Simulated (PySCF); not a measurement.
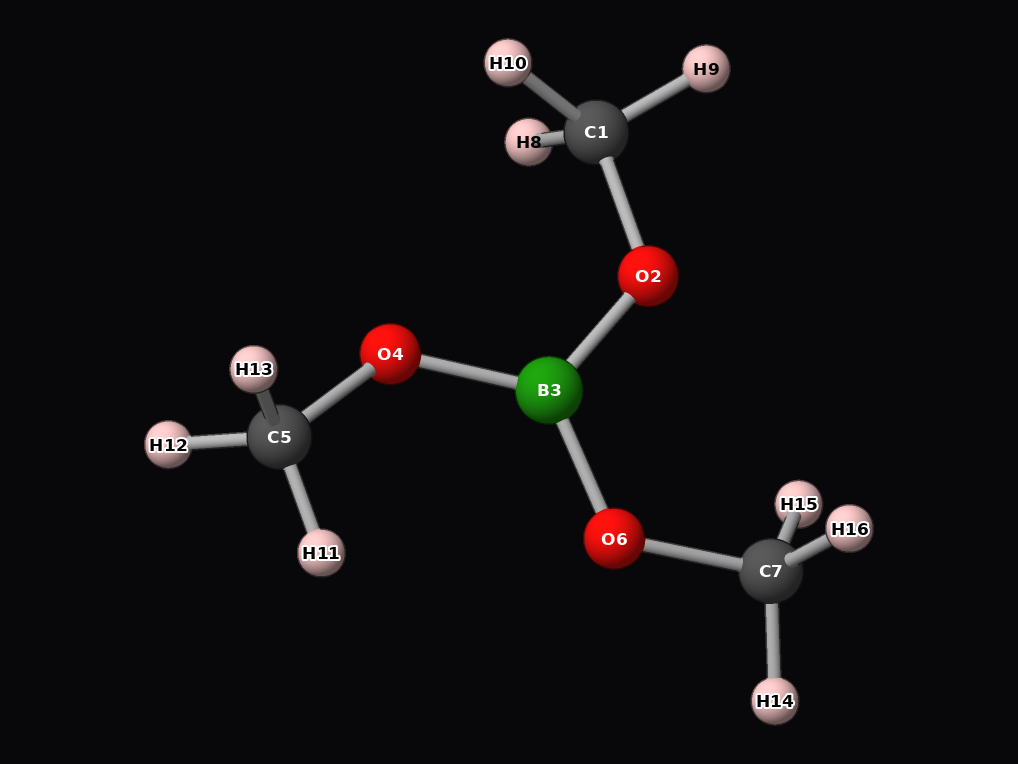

The questions are on isotropic NMR shieldings of the O atoms. Geometry: a frame of a GFN2-xTB molecular-dynamics simulation, not a minimum. Level of theory: GIAO PBE0/pcSseg-1 NMR shielding, non-relativistic, gas phase (PySCF 2.14.0).

List the isotropic NMR shieldings of the O atoms.

```json
{"atom": "O2", "σ (ppm)": "255.8"}
{"atom": "O4", "σ (ppm)": "280.8"}
{"atom": "O6", "σ (ppm)": "262.2"}
```

Timing: the PBE0/pcSseg-1 NMR shielding run behind this (16 atoms in its input) needed 51 s on one thread (processor not recorded).
